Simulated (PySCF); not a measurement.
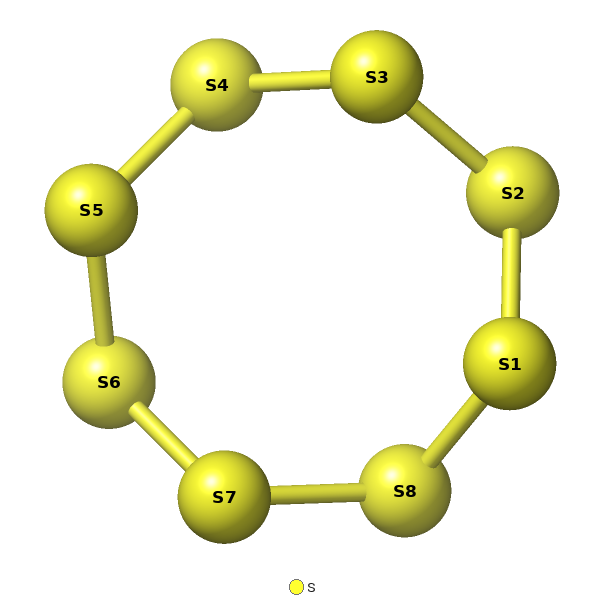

The geometry was computed by an optimisation with PBE0-D3(BJ)/def2-SVP. No frequency run is at hand to confirm it as a minimum. Method: B3LYP/pcJ-1 indirect spin-spin coupling, non-relativistic, gas phase (PySCF 2.14.0). Isotopes: 33S.

Give the spin–spin coupling constants of these pairs, with the number of bonds between them: S4/S5, S1/S3, S2/S8, S3/S6.

```csv
pair,bonds apart,J (Hz)
"S4, S5",1,−14.1
"S1, S3",2,4.5
"S2, S8",2,4.5
"S3, S6",3,0.7
```

Timing: the B3LYP/pcJ-1 indirect spin-spin coupling run behind this (8 atoms in its input) took 2.6 min on one thread (processor not recorded).
